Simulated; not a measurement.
**H-GeGe-H chair monolayer in a perpendicular field**

What dipole does a perpendicular field induce in the H-GeGe-H chair monolayer, and does the gap follow? A positive field points along +c.

Calculated with an electronic-structure code; plane-wave DFT, PBE-D3(BJ), built-in PAW, in the first sound run; inputs show where later runs differ.

### Step 1. The structure

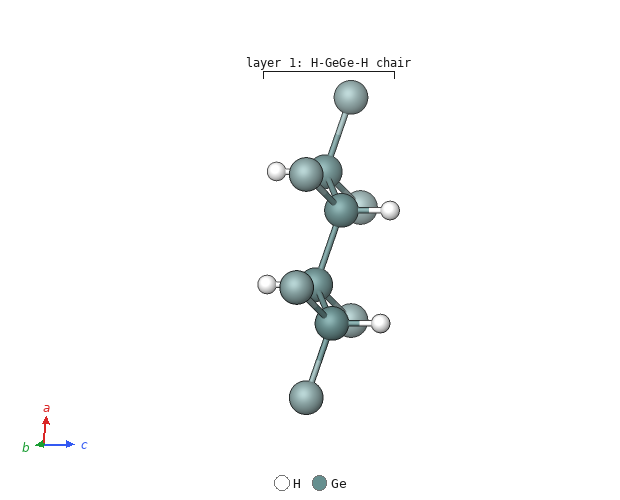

The cell as given, from the side, with the c axis across the page (hydrogen white, germanium teal). 2×1×1 cells are drawn. Some periodic images of atoms are drawn too.

The cell holds 4 atoms: 2 H and 2 Ge. Its edges and angles: a = 3.960 Å, b = 3.960 Å, c = 38.620 Å, α = 90.0°, β = 90.0°, γ = 120.0°. Vacuum lies along c.

Coordinates:

```cif
data_structure
_symmetry_space_group_name_H-M 'P 1'
_symmetry_Int_Tables_number 1
_cell_length_a 3.9600
_cell_length_b 3.9600
_cell_length_c 38.6200
_cell_angle_alpha 90.000
_cell_angle_beta 90.000
_cell_angle_gamma 120.000
_cell_volume 524.49
loop_
_atom_site_label
_atom_site_type_symbol
_atom_site_fract_x
_atom_site_fract_y
_atom_site_fract_z
_atom_site_occupancy
H1 H 0.66667 0.33333 0.45054 1
Ge2 Ge 0.66667 0.33333 0.48964 1
Ge3 Ge 0.33333 0.66667 0.51036 1
H4 H 0.33333 0.66667 0.54946 1
```

### Step 2. Relaxation

The starting cell is a guess, so the in-plane lattice and the atoms are relaxed first, with the slab cut off from its images along the normal.

The input, input.yaml:

```yaml
crystal:
  lattice:
    - [3.96, 0.0, 0.0]
    - [-1.98, 3.429460599, 0.0]
    - [0.0, 0.0, 38.6199999984]
  atoms:
    - { symbol: H, position: [0.6666666667, 0.3333333333, 0.4505437597] }
    - { symbol: Ge, position: [0.6666666667, 0.3333333333, 0.4896426722] }
    - { symbol: Ge, position: [0.3333333333, 0.6666666667, 0.5103573278] }
    - { symbol: H, position: [0.3333333333, 0.6666666667, 0.5494562403] }
  periodic: [true, true, false]
kpoints:
  mp_grid: { grid: [12, 12, 1] }
hamiltonian:
  xc: pbe
  dispersion: d3bj
scf:
  occupations: { method: fermi_dirac, width: 0.05 }
  convergence: { dr2_threshold: 1.0e-09 }
relax:
  f_tol: 0.004
  max_steps: 90
  cell: {}
output:
  write_potential: true
  write_density: true
  volumetric_format: npy
```

Started as:

```
$ dft run input.yaml --threads 2 --pin off --max-ram 3072MiB --backend cpu --events-out ev --progress --plain --runs-dir out
```

Numbers of over 12 decimals in the logs are rounded to 6 here.

The program printed:

```text
Warning: relax.cell: scf.convergence.dr2_threshold = 1e-9 eV is looser than the 2.09432417188e-10 eV advised for a relaxation that steers and ends on the stress (1e-10 eV for each atom of the cell: 4, times the square of relax.cell.stress_2d_tol = 0.05 N/m over 13.8 Å (the atoms' height at the walk's start and 5 Å past either face), 3.618e-2 GPa, over a crystal's default 0.05). What an SCF threshold leaves in a stress goes as its square root, and in the free energy as the threshold itself, and one threshold admits the most on a small cell: [figures from the program's tests cut] Set scf.convergence.dr2_threshold to 2.09432417188e-10 eV or tighter. [rest of the remark cut]
Engine: dft, x86_64-unknown-linux-gnu
Pseudopotentials: kind: paw
Pseudopotential: H, paw, valence charge 1, recommended cutoff 420 eV (normal), H.paw
Pseudopotential: Ge, paw, valence charge 14, recommended cutoff 420 eV (normal), Ge.paw
Functional definition: PBE
  parameter kappa = 0.804
  parameter beta = 0.066725
  exchange = pbe_x(kappa = kappa, mu = beta*pi^2/3)
  correlation = pbe_c(beta = beta)
Crystal: 4 atoms, lattice volume = 524.485 Å³
Basis set: ecut = 420 eV, 10365 PW (Γ), exchange–correlation on 54×54×540 points (8 copies of the dense FFT grid, shifted against one another)
Bands: 19, of which v1, the nominal top of the filled ones, is band 15 counted from 1 (14 counted from 0)
Symmetry: 12 space group operations
Space group: P-3m1 (ITA 164), of the structure as read, at distance tolerance 8.1e-5 Å
k-points: 19 of 144
Non-local potential: H, projectors of the file, l = 0: 2, l = 1: 1
Non-local potential: Ge, projectors of the file, l = 0: 2, l = 1: 2, l = 2: 3, l = 3: 1
PAW form: soft (Blöchl's): semilocal exchange-correlation on the pseudo side does not see the compensation charge
PAW one-centre angular grid: H, 110 points (default); XC on 64 Gauss nodes
PAW one-centre angular grid: Ge, 590 points (default); XC on 64 Gauss nodes
Initial density: superposition of atomic densities (neutral atoms: chi_scale 0, normalization atom), corrected by the library's trained network
Initial wavefunctions: pseudopotential atomic-orbital guess
Functional: x = pbe(κ = 0.804, μ = 0.219515), c = pbe(β = 0.066725)
SCF iter   1: F=—  HF=-8621.599802 eV  |F-HF|=—  |Δ(HF+E_count)|=         —  Δρ=5.60e-4  dr2=5.32e-3  ethr=1.77e-3  ⟨swp⟩=8.9  Hψ=2233  notcnv=0
preconditioner: auto → Resta (q_TF=auto, 1.694 Å⁻¹)  ε∞=1.3  [insulator: Δε(μ)=1.456 eV  Ē_g=9.332 eV  σ=0.050 eV  W_gap=1.00  n_scr=20 (ndim 8)  ℏωp=5.1 eV  f_vac=0.846  D(μ)=0.00/eV (n_scr^D=0)  ε∞_Penn≈1.3  vacuum switching on, ρ_ref=6.3e-3 e/Å³]
SCF iter   2: F=—  HF=-8621.597257 eV  |F-HF|=—  |Δ(HF+E_count)|=   2.55e-3  Δρ=3.40e-4  dr2=1.00e-3  ethr=1.77e-5  ⟨swp⟩=2.8  Hψ=916  notcnv=0
SCF iter   3: F=—  HF=-8621.597789 eV  |F-HF|=—  |Δ(HF+E_count)|=   5.33e-4  Δρ=1.05e-4  dr2=1.66e-4  ethr=3.35e-6  ⟨swp⟩=2.1  Hψ=697  notcnv=0
SCF iter   4: F=—  HF=-8621.598199 eV  |F-HF|=—  |Δ(HF+E_count)|=   4.10e-4  Δρ=4.03e-5  dr2=9.34e-6  ethr=5.52e-7  ⟨swp⟩=3.4  Hψ=755  notcnv=0
SCF iter   5: F=—  HF=-8621.598155 eV  |F-HF|=—  |Δ(HF+E_count)|=   4.44e-5  Δρ=7.14e-6  dr2=1.32e-7  ethr=3.11e-8  ⟨swp⟩=2.1  Hψ=691  notcnv=0
SCF iter   6: F=—  HF=-8621.598160 eV  |F-HF|=—  |Δ(HF+E_count)|=   5.38e-6  Δρ=1.66e-6  dr2=1.35e-8  ethr=4.39e-10  ⟨swp⟩=3.0  Hψ=762  notcnv=0
SCF iter   7: F=-8621.598160 eV  HF=-8621.598160 eV  |F-HF|=8.62e-9  |Δ(HF+E_count)|=   1.05e-7  Δρ=2.56e-7  dr2=2.89e-10  ethr=3.33e-12  ⟨swp⟩=9.6  Hψ=2873  notcnv=0
SCF 1 converged in 7 iterations: F = -8621.598160 eV  dr2 = 2.89e-10
  greatest PAW one-centre occupation: 0.998 electrons in one spin orbital (limit 2), on the Ge atom at site 2 (counted from 0), in its partial waves of l = 2
relax step   1: F+E_penalty+E_count = -8621.59816026 eV  Δ(F+E_penalty+E_count) = +0.000e0 eV  max|allowed force component| = 7.320e-1 eV/Å  Δτ_max = 0.0000 Å  P = +1.108 N/m  Ω = 524.485 Å³  fix = [c, alpha, beta]  reactions: c +0.000 N/m  (7 SCF iters, accepted)
Crystal: 4 atoms, lattice volume = 536.870 Å³
Basis set: ecut = 420 eV, 10569 PW (Γ), exchange–correlation on 54×54×540 points (8 copies of the dense FFT grid, shifted against one another)
Initial density: handed on by an earlier stage of this run
Initial wavefunctions: those handed on with the density
iter 1 solved again at ethr=2.24e-5 eV; its pass at ethr=3.10e-3 eV (dr2=6.72e-3 eV) is discarded
SCF iter   1: F=—  HF=-8621.637714 eV  |F-HF|=—  |Δ(HF+E_count)|=         —  Δρ=1.15e-3  dr2=6.75e-3  ethr=2.24e-5  ⟨swp⟩=2.1  Hψ=2332  notcnv=0
preconditioner: auto → Resta (q_TF=auto, 1.687 Å⁻¹)  ε∞=1.3  [insulator: Δε(μ)=1.232 eV  Ē_g=9.213 eV  σ=0.050 eV  W_gap=1.00  n_scr=20 (ndim 8)  ℏωp=5.1 eV  f_vac=0.850  D(μ)=0.00/eV (n_scr^D=0)  ε∞_Penn≈1.3  vacuum switching on, ρ_ref=6.2e-3 e/Å³]
SCF iter   2: F=—  HF=-8621.635918 eV  |F-HF|=—  |Δ(HF+E_count)|=   1.80e-3  Δρ=6.11e-4  dr2=1.16e-3  ethr=2.24e-5  ⟨swp⟩=2.1  Hψ=497  notcnv=0
SCF iter   3: F=—  HF=-8621.635681 eV  |F-HF|=—  |Δ(HF+E_count)|=   2.37e-4  Δρ=1.01e-4  dr2=8.56e-5  ethr=3.86e-6  ⟨swp⟩=3.0  Hψ=718  notcnv=0
SCF iter   4: F=—  HF=-8621.635557 eV  |F-HF|=—  |Δ(HF+E_count)|=   1.24e-4  Δρ=2.38e-5  dr2=1.84e-6  ethr=2.85e-7  ⟨swp⟩=2.4  Hψ=660  notcnv=0
SCF iter   5: F=—  HF=-8621.635559 eV  |F-HF|=—  |Δ(HF+E_count)|=   2.01e-6  Δρ=8.59e-6  dr2=2.07e-7  ethr=6.13e-9  ⟨swp⟩=2.5  Hψ=667  notcnv=0
SCF iter   6: F=—  HF=-8621.635560 eV  |F-HF|=—  |Δ(HF+E_count)|=   6.91e-7  Δρ=1.17e-6  dr2=6.39e-9  ethr=6.91e-10  ⟨swp⟩=2.2  Hψ=655  notcnv=0
SCF iter   7: F=-8621.635560 eV  HF=-8621.635560 eV  |F-HF|=2.81e-9  |Δ(HF+E_count)|=   1.14e-8  Δρ=1.56e-7  dr2=2.43e-10  ethr=3.33e-12  ⟨swp⟩=10.5  Hψ=2497  notcnv=0
SCF 2 converged in 7 iterations: F = -8621.635560 eV  dr2 = 2.43e-10
relax step   2: F+E_penalty+E_count = -8621.63555978 eV  Δ(F+E_penalty+E_count) = -3.740e-2 eV  max|allowed force component| = 1.915e-1 eV/Å  Δτ_max = 0.0321 Å  P = +0.679 N/m  Ω = 536.870 Å³  energy of the carried Pulay correction = -8.024e-4 eV  fix = [c, alpha, beta]  reactions: c +0.000 N/m  (7 SCF iters, accepted)
Crystal: 4 atoms, lattice volume = 546.855 Å³
Basis set: ecut = 420 eV, 10713 PW (Γ), exchange–correlation on 54×54×540 points (8 copies of the dense FFT grid, shifted against one another)
iter 1 solved again at ethr=2.12e-5 eV; its pass at ethr=3.10e-3 eV (dr2=6.36e-3 eV) is discarded
SCF iter   1: F=—  HF=-8621.643154 eV  |F-HF|=—  |Δ(HF+E_count)|=         —  Δρ=1.13e-3  dr2=6.27e-3  ethr=2.12e-5  ⟨swp⟩=1.8  Hψ=2300  notcnv=0
preconditioner: auto → Resta (q_TF=auto, 1.682 Å⁻¹)  ε∞=1.3  [insulator: Δε(μ)=1.102 eV  Ē_g=9.081 eV  σ=0.050 eV  W_gap=1.00  n_scr=20 (ndim 8)  ℏωp=5.0 eV  f_vac=0.848  D(μ)=0.00/eV (n_scr^D=0)  ε∞_Penn≈1.3  vacuum switching on, ρ_ref=6.0e-3 e/Å³]
SCF iter   2: F=—  HF=-8621.641603 eV  |F-HF|=—  |Δ(HF+E_count)|=   1.55e-3  Δρ=4.59e-4  dr2=7.59e-4  ethr=2.09e-5  ⟨swp⟩=2.4  Hψ=465  notcnv=0
SCF iter   3: F=—  HF=-8621.641522 eV  |F-HF|=—  |Δ(HF+E_count)|=   8.11e-5  Δρ=1.08e-4  dr2=3.88e-5  ethr=2.53e-6  ⟨swp⟩=3.3  Hψ=732  notcnv=0
SCF iter   4: F=—  HF=-8621.641426 eV  |F-HF|=—  |Δ(HF+E_count)|=   9.63e-5  Δρ=3.00e-5  dr2=2.61e-6  ethr=1.29e-7  ⟨swp⟩=2.2  Hψ=669  notcnv=0
SCF iter   5: F=—  HF=-8621.641430 eV  |F-HF|=—  |Δ(HF+E_count)|=   3.55e-6  Δρ=4.91e-6  dr2=1.21e-7  ethr=8.71e-9  ⟨swp⟩=2.4  Hψ=681  notcnv=0
SCF iter   6: F=—  HF=-8621.641430 eV  |F-HF|=—  |Δ(HF+E_count)|=   1.36e-7  Δρ=1.33e-6  dr2=8.71e-9  ethr=4.02e-10  ⟨swp⟩=2.2  Hψ=659  notcnv=0
SCF iter   7: F=-8621.641430 eV  HF=-8621.641430 eV  |F-HF|=8.49e-9  |Δ(HF+E_count)|=   7.59e-8  Δρ=1.72e-7  dr2=1.70e-10  ethr=3.33e-12  ⟨swp⟩=10.0  Hψ=2311  notcnv=0
SCF 3 converged in 7 iterations: F = -8621.641430 eV  dr2 = 1.70e-10
relax step   3: F+E_penalty+E_count = -8621.64142980 eV  Δ(F+E_penalty+E_count) = -5.870e-3 eV  max|allowed force component| = 7.953e-2 eV/Å  Δτ_max = 0.0302 Å  P = -0.123 N/m  Ω = 546.855 Å³  energy of the carried Pulay correction = -1.436e-3 eV  fix = [c, alpha, beta]  reactions: c -0.000 N/m  (7 SCF iters, accepted)
[...]
relax step   4: F+E_penalty+E_count = -8621.64309324 eV  Δ(F+E_penalty+E_count) = -1.663e-3 eV  max|allowed force component| = 9.263e-3 eV/Å  Δτ_max = 0.0137 Å  P = +0.000 N/m  Ω = 546.590 Å³  energy of the carried Pulay correction = -1.419e-3 eV  fix = [c, alpha, beta]  reactions: c +0.000 N/m  (7 SCF iters, accepted)
[...]
relax step   5: F+E_penalty+E_count = -8621.64310238 eV  Δ(F+E_penalty+E_count) = -9.147e-6 eV  max|allowed force component| = 1.714e-3 eV/Å  Δτ_max = 0.0004 Å  P = +0.003 N/m  Ω = 546.519 Å³  energy of the carried Pulay correction = -1.415e-3 eV  fix = [c, alpha, beta]  reactions: c +0.000 N/m  (4 SCF iters, accepted)
Basis set: ecut = 420 eV, 10713 PW (Γ), exchange–correlation on 60×60×540 points (8 copies of the dense FFT grid, shifted against one another)
Initial wavefunctions: pseudopotential atomic-orbital guess (no wavefunctions were taken with the density)
iter 1 solved again at ethr=6.12e-7 eV; its pass at ethr=3.10e-3 eV (dr2=1.84e-4 eV) is discarded
SCF iter   1: F=—  HF=-8621.613460 eV  |F-HF|=—  |Δ(HF+E_count)|=         —  Δρ=3.88e-4  dr2=3.58e-5  ethr=6.12e-7  ⟨swp⟩=4.2  Hψ=3467  notcnv=0
preconditioner: auto → Resta (q_TF=auto, 1.682 Å⁻¹)  ε∞=1.3  [insulator: Δε(μ)=1.104 eV  Ē_g=9.103 eV  σ=0.050 eV  W_gap=1.00  n_scr=20 (ndim 8)  ℏωp=5.0 eV  f_vac=0.847  D(μ)=0.00/eV (n_scr^D=0)  ε∞_Penn≈1.3  vacuum switching on, ρ_ref=6.0e-3 e/Å³]
SCF iter   2: F=—  HF=-8621.632731 eV  |F-HF|=—  |Δ(HF+E_count)|=   1.93e-2  Δρ=1.94e-4  dr2=6.99e-6  ethr=1.19e-7  ⟨swp⟩=2.8  Hψ=571  notcnv=0
SCF iter   3: F=—  HF=-8621.640758 eV  |F-HF|=—  |Δ(HF+E_count)|=   8.03e-3  Δρ=9.28e-5  dr2=2.95e-6  ethr=2.33e-8  ⟨swp⟩=3.0  Hψ=580  notcnv=0
SCF iter   4: F=—  HF=-8621.644502 eV  |F-HF|=—  |Δ(HF+E_count)|=   3.74e-3  Δρ=1.17e-5  dr2=2.15e-7  ethr=9.85e-9  ⟨swp⟩=3.2  Hψ=587  notcnv=0
SCF iter   5: F=—  HF=-8621.644637 eV  |F-HF|=—  |Δ(HF+E_count)|=   1.35e-4  Δρ=1.58e-6  dr2=8.17e-9  ethr=7.17e-10  ⟨swp⟩=3.1  Hψ=744  notcnv=0
SCF iter   6: F=-8621.644643 eV  HF=-8621.644643 eV  |F-HF|=2.38e-7  |Δ(HF+E_count)|=   5.32e-6  Δρ=3.47e-7  dr2=4.60e-10  ethr=3.33e-12  ⟨swp⟩=20.0  Hψ=3265  notcnv=0
SCF 6 converged in 6 iterations: F = -8621.644643 eV  dr2 = 4.60e-10
relax step   6: F+E_penalty+E_count = -8621.64464274 eV  Δ(F+E_penalty+E_count) = -1.540e-3 eV  max|allowed force component| = 2.177e-3 eV/Å  Δτ_max = 0.0000 Å  P = +0.012 N/m  Ω = 546.519 Å³  fix = [c, alpha, beta]  reactions: c +0.000 N/m  stress off target by 1.23e-2 N/m on what of the cell is left free  SCF on the basis re-selected at this cell (its energy is not comparable with the rows above)  (6 SCF iters)
basis re-selected at this cell: Δ(F+E_penalty+E_count) = -1.540e-3 eV, ΔP = +0.010 N/m vs the last step (what re-selecting the basis moved, of the pressure what is left beyond the Pulay correction that the steps carried, after the strain that the cell walked since its last selection, with what the two solves' SCF thresholds leave and, on support functions, any second-order correction that the steps lacked; it is no measure of the basis error at this ecutwfc). The dense FFT grid was sized anew with the basis: this SCF ran on 30×30×270 points, the steps before it on 27×27×270, so part of this shift can come from that change (see relax.cell in the input reference). [rest of the remark cut]
WARN: The output density's exchange-correlation potential varies sharply where the density is thin. Do not read a vacuum level from v_tot or v_xc, or from such a field of the output density. On a cell that repeats whose density bears no net charge and no dipole along the vacuum's axis use v_es (v_loc + v_h of the components); under efield.dipole_correction with no amplitude use v_es + v_field, which holds any externa [...]
SCF converged after 6 iterations
Free energy (F): -8621.644643 eV
Harris-Foulkes:  -8621.644643 eV  (|F-HF|=2.38e-7)
Internal energy: -8621.644642 eV  (E = F + TS)
E sigma→0 (E₀):  -8621.644643 eV
Entropy (-TS):   -0.000000 eV (-0.000 meV/atom)
Fermi energy:    -4.317316 eV
--- Per-component energies (eV) ---
  E_band       = -673.084037
  E_kinetic    = 248.390252
  E_local      = -55639.810562  (includes V_loc(G=0)·N_el)
  E_nonlocal   = 841.717369
  E_hartree    = 27328.822939
  E_xc         = -167.915809
  E_vxc        = -150.790994  (∫ρ·V_xc dr)
  E_paw        = -4042.456186  (= ΣΔE_a)
  E_vpaw       = -630.235251  (= ΣTr[D̂ρ^β])
  E_aug_tail   = -0.002005  (compensation charges beyond the density's cutoff)
  E_ewald      = 22809.945769
  E_disp       = -0.336408  (pairwise vdW)
  E_smearing   = -0.000000  (= −TS)
  E_closure    = 0.000000  (closes the sum)
  Σ components = -8621.644643   (vs F -8621.644643, Δ=0.00e0)
--- Forces (eV/Å), atoms counted from 1 ---
  atom   1  H     -0.00000000     0.00000000     0.00183525
  atom   2  Ge    -0.00000000    -0.00000000    -0.00217671
  atom   3  Ge     0.00000000     0.00000000     0.00217671
  atom   4  H      0.00000000    -0.00000000    -0.00183525
  max |Σ_I F_I| component: 1.85e-17 eV/Å
--- 2D stress c σ (N/m, compression-positive) ---
        0.012323       0.000000       0.000000
       -0.000000       0.012323       0.000000
        0.000000       0.000000       0.000000
  P = ½ c Tr σ = 0.0123 N/m
--- Band table (eV; the first three rows and the last of 19) ---
  k-point 0: bands = [... 11 lower, -11.1336, -7.3954, -4.8938, -4.8938, -3.7816, -1.1172, -0.7431, -0.7431]
  k-point 1: bands = [... 11 lower, -11.1376, -7.3995, -5.7719, -5.0516, -2.9792, -1.0487, -0.9470, -0.4717]
  k-point 2: bands = [... 11 lower, -11.1789, -7.4252, -6.9063, -5.4137, -2.4462, -0.8797, -0.7391, 0.0840]
  k-point 18: bands = [... 11 lower, -13.3192, -8.1511, -7.9586, -7.9586, -0.5701, -0.3394, -0.3394, 1.9588]
  the weakly bound empty levels are not read free of the cell's end (no_gap_told)
--- Relaxed structure (5 steps of the walk, 5 accepted, 1 SCFs on fresh bases) ---
  F+E_penalty+E_count = -8621.64464274 eV   max|allowed force component| = 2.177e-3 eV/Å   (the final SCF, on the basis selected at the relaxed cell)
  cell:  # Å, volume = 546.5194 Å³
    - [4.042326, 0.0, 0]
    - [-2.021163, 3.500757, 0]
    - [0, 0, 38.6199999984]
  atoms:
    - { symbol: H, position: [0.666667, 0.333333, 0.450249] }
    - { symbol: Ge, position: [0.666667, 0.333333, 0.490392] }
    - { symbol: Ge, position: [0.333333, 0.666667, 0.509608] }
    - { symbol: H, position: [0.333333, 0.666667, 0.549751] }
```

It took 25 s on 2 threads of AMD EPYC 7B13 (Zen 3), shared host; peak memory 0.8 GiB.

Step by step:

```
step  energy less that of the first step (eV)  largest force component (eV/Å)  volume (Å³)
   1                                   0.0000                          0.7320       524.49
   2                                  -0.0374                          0.1915       536.87
   3                                  -0.0433                          0.0795       546.85
   4                                  -0.0449                          0.0093       546.59
   5                                  -0.0449                          0.0017       546.52
  6*                                  -0.0465                          0.0022       546.52
```

Relaxation steps marked * repeat the geometry before them on a plane-wave basis chosen anew for their cell, so energy and pressure can jump there.

Forces are held to the 12 operations that the run works with; a distortion that breaks them can't arise in this run.

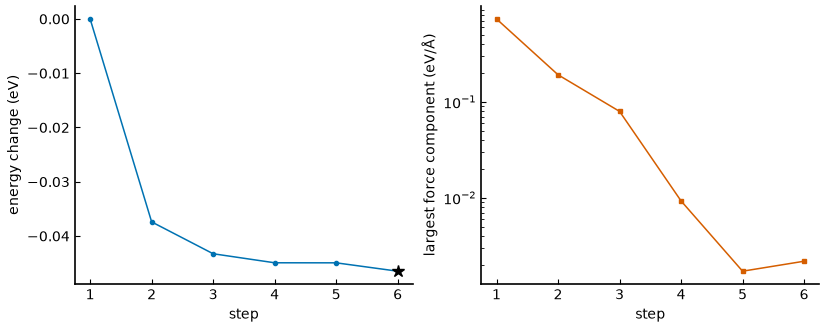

Energy and largest force along the relaxation. Stars mark steps on a basis chosen anew.

```
cell as run  before  after  change
      a (Å)   3.960  4.042  +2.1 %
      b (Å)   3.960  4.042  +2.1 %
```

The atoms that moved most (Å, along periodic axes as changes of fractional coordinates times the final cell, across vacuum about the mean position):

```
atom     dx     dy      dz  length
 Ge3  0.000  0.000  -0.029   0.029
 Ge2  0.000  0.000   0.029   0.029
  H4  0.000  0.000   0.011   0.011
  H1  0.000  0.000  -0.011   0.011
```

The relaxed structure:

```cif
data_structure
_symmetry_space_group_name_H-M 'P 1'
_symmetry_Int_Tables_number 1
_cell_length_a 4.0423
_cell_length_b 4.0423
_cell_length_c 38.6200
_cell_angle_alpha 90.000
_cell_angle_beta 90.000
_cell_angle_gamma 120.000
_cell_volume 546.52
loop_
_atom_site_label
_atom_site_type_symbol
_atom_site_fract_x
_atom_site_fract_y
_atom_site_fract_z
_atom_site_occupancy
H1 H 0.66667 0.33333 0.45025 1
Ge2 Ge 0.66667 0.33333 0.49039 1
Ge3 Ge 0.33333 0.66667 0.50961 1
H4 H 0.33333 0.66667 0.54975 1
```

The lattice constant a goes from 3.960 to 4.042 Å.

(Part 1 of 4 ends here.)

[Logs are printed without paths, hosts, clocks, repeated set-up lines and the standing remarks that a program may print on its own settings, such as how far it seeks lower states.]

[Hosts, paths, dates, database ids (printed as entryN), source tags and the programs' standing remarks are cut or masked in the printed files.]

[Maps of the electrostatic potential energy from the program leave out the sawtooth potential of an applied field or a dipole correction, so their vacuum need not be flat; planar profiles and work functions include it.]
